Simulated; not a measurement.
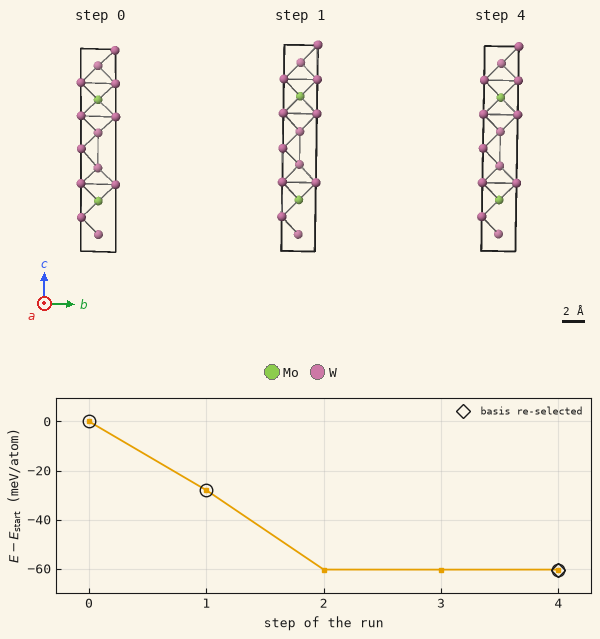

Frames of a relaxation of crystalline MoW$_{5}$ (a generated structure, set up in P1) (coarse preliminary run), marked on the history of the run. The picture is a ball-and-stick view of the cell of the calculation, reduced to other axes, seen along the a axis. Lengths and directions refer to the drawn axes.

Theory: DFT PBE, scalar-relativistic, plane waves, PAW.

The input:
```yaml
crystal:
  lattice:
    - [3.2324433117, 0.0447529046, 0.053677391]
    - [0.0447529046, 3.1723800777, -0.027044336]
    - [0.3221411188, -0.1623046966, 18.8782391787]
  atoms:
    - { symbol: Mo, position: [0.4967287313, 0.5121542221, 0.2496192882] }
    - { symbol: Mo, position: [0.5068385769, 0.4918609899, 0.7496434138] }
    - { symbol: W, position: [-0.0021896155, -0.0034976363, 0.3333337452] }
    - { symbol: W, position: [-0.0003007214, -0.0216387516, 0.8315694481] }
    - { symbol: W, position: [0.5126562332, 0.5060911234, 0.4128576274] }
    - { symbol: W, position: [0.506122656, 0.5049861511, 0.9176601566] }
    - { symbol: W, position: [0.0144787734, 0.0018000853, -0.0038479828] }
    - { symbol: W, position: [-0.0134736012, -0.0297500114, 0.5046738392] }
    - { symbol: W, position: [0.496003776, 0.5282284907, 0.0842858765] }
    - { symbol: W, position: [0.5049673844, 0.5178338685, 0.5863119275] }
    - { symbol: W, position: [-0.0143586895, 0.0039108907, 0.1661990236] }
    - { symbol: W, position: [-0.0074735037, -0.0119794226, 0.6676936368] }
basis:
  ecutwfc: 420
kpoints:
  mp_grid: { grid: [6, 6, 1] }
hamiltonian:
  xc: pbe
scf:
  occupations: { method: gaussian, width: 0.2 }
  lower_state_search: "off"
output:
  forces: true
  stress: true
  eigenvalues: true
relax:
  adjacent_minimum: "off"
  f_tol: 0.025
  max_steps: 60
  cell: { stress_tol: 0.25 }
```

Command:
```bash
dft run input.yaml --threads 4 --pin off --max-ram 8192MiB --backend cpu --events-out ev --progress --plain --runs-dir out
```

Q: What happens along the run?

A: After 3 accepted moves (4 points after the start) the energy has fallen by 60.4 meV per atom. Largest force component: 1.8 eV/Å at the start, 0.0065 eV/Å at the end. The pressure goes from 0.45 to −0.16 GPa. At 1 point the geometry stayed and the basis and grid were re-selected for the new cell (energy shift of less than 0.05 meV per atom at most each time). The atom that moves furthest relative to the cell is W8 (0.14 Å in a general direction near [3 −2 −1]). Largest moves by element: W 0.14 Å, Mo 0.04 Å. Cell: a 3.173 → 3.179 Å (+0.2 %), b 3.233 → 3.179 Å (−1.7 %), c 18.882 → 19.091 Å (+1.1 %), α 91.9° → 90.0°, β 91.0° → 90.0°, γ 91.6° → 90.0°. Volume −0.3 %. Some distances before and after: W5–W8 2.975 → 2.756 Å, W8–W10 2.907 → 2.756 Å, W6–W7 2.614 → 2.756 Å, W5–W8 (another image) 2.894 → 2.756 Å. The space group (tolerance 0.01 Å) goes from P1 (No. 1) to P4/mmm (No. 123). Cost: 28 s on 4 threads of Intel(R) Xeon(R) 6975P-C (Granite Rapids), on a shared host, peak memory 0.92 GiB. Energy changes below include the shifts from bases selected anew. From step 0 to 1: W8 moves most (0.19 Å), volume −1.5 %, energy −28.0 meV per atom. From step 1 to 4: W5 moves most (0.10 Å), volume +1.2 %, energy −32.4 meV per atom.

```json
{"step": "0", "E − E(0), meV/atom": "0.00", "largest force component, eV/Å": "1.7770", "pressure, GPa": "0.45", "volume, Å³/atom": "16.123", "note": ""}
{"step": "1", "E − E(0), meV/atom": "-28.03", "largest force component, eV/Å": "2.5721", "pressure, GPa": "4.13", "volume, Å³/atom": "15.888", "note": ""}
{"step": "2", "E − E(0), meV/atom": "-60.38", "largest force component, eV/Å": "0.0326", "pressure, GPa": "0.17", "volume, Å³/atom": "16.058", "note": ""}
{"step": "3", "E − E(0), meV/atom": "-60.40", "largest force component, eV/Å": "0.0065", "pressure, GPa": "-0.16", "volume, Å³/atom": "16.076", "note": ""}
{"step": "4", "E − E(0), meV/atom": "-60.39", "largest force component, eV/Å": "0.0065", "pressure, GPa": "-0.16", "volume, Å³/atom": "16.076", "note": "same geometry, new basis"}
```
